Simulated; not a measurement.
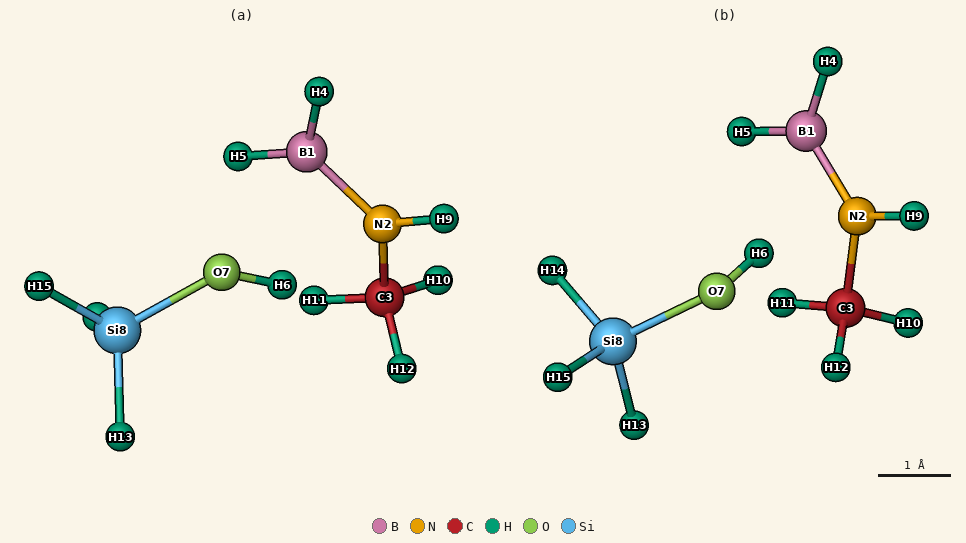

The structure of CH₁₀BNOSi before (left) and after (right) a relaxation, at one scale.

A ball-and-stick model, seen at a tilt.

The run was meant to prepare an end point of a later path (reaction) calculation, from a guessed geometry; whether the relaxed structure still is that end point isn't judged here.

The calculation used RKS BLYP-D4/6-31G. (no spin polarisation; force threshold 0.03 eV/Å; at most 50 steps)

Q: Summarise the run.

A: The run was cut off at its time limit before the relaxation converged, so the last structure is only a point on the way. The largest moves after the best rigid fit, 1.40 Å, are those of H13 and H15. By element the largest moves are H 1.40 Å, B 0.53 Å, C 0.52 Å, O 0.32 Å, Si 0.26 Å, N 0.17 Å. Some distances before and after: B1–N2 1.482 → 1.412 Å, Si8–H13 1.520 → 1.534 Å, H6–O7 0.981 → 0.995 Å, O7–Si8 1.759 → 1.748 Å. Over 20 accepted moves (25 points after the start) the energy falls by 14.6 kJ/mol. Largest force component: 1.4 eV/Å at the start, 0.19 eV/Å at the end. The line search rejected the trial steps at points 2, 14, 15, 18, 19 of the run, counted from 0. The forces were under the threshold at step 16 (counted from 0), but the run went on from there.

Limits of the set-up: the start holds two separate molecules, 2.3 Å apart at their closest, whose relative position is a soft coordinate; the basis has no polarisation functions, which atoms past neon need.

The BLYP-D4/6-31G relaxation behind this (15 atoms in its input) was stopped at its time limit after 12 min of wall time on one thread of Intel Xeon at 2.5 GHz (Skylake/Cascade Lake), with a peak memory of 0.21 GiB. Launch command: `dft run input.yaml --threads 1 --pin off --max-ram 2048MiB --backend cpu --events-out ev --progress --plain --runs-dir out`. The host was shared, and the program was a development build.
